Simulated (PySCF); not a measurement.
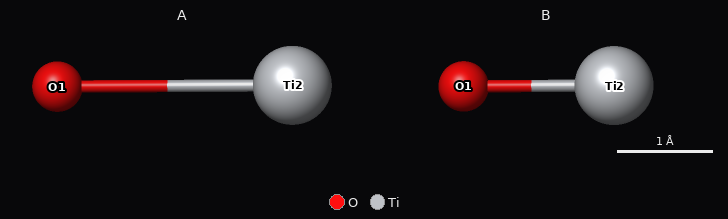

Two geometries of TiO (multiplicity 3), drawn at one scale. One is the start of a relaxation, the other its converged end. The picture is a ball-and-stick view, seen at a tilt.

Method: PBE0-D3(BJ)/def2-SVP geometry optimisation, gas phase in PySCF. 

> Which one is relaxed?

Structure B is the relaxed one. The start comes from GFN2-xTB. Its atoms were then displaced at random by about 0.03 Å. The largest moves after the best rigid fit, 0.45 Å, are those of O1 and Ti2. Largest moves by element: O 0.45 Å, Ti 0.45 Å. Near-neighbour distances that change, for instance: O1–Ti2 2.481 → 1.588 Å. After 7 geometry steps the energy has fallen by 5.025 eV. Cost: 14 s on 1 thread of Intel(R) Xeon(R) 6975P-C, on a shared host.
